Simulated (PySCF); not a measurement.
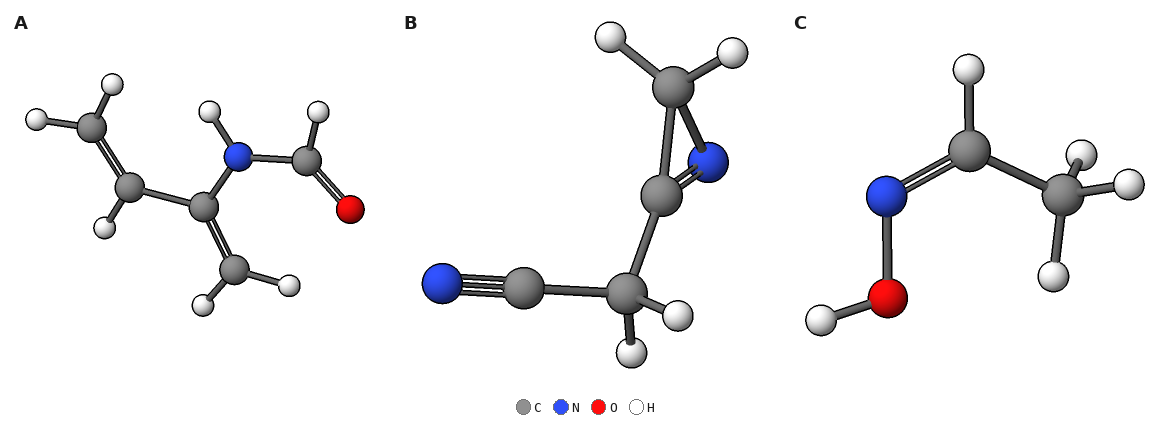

(Drawn from a calculation with PySCF.)

Q: Match each picture to its SMILES.
(1) C=CC(=C)NC=O
(2) C/C=N\O
(3) N#CCC1=NC1

A: A is (1), B is (3), C is (2).

Timing: 3 timed runs behind this (inputs of 9 to 14 atoms) needed 9.7 to 44 s of wall time each, on one thread (processor not recorded).
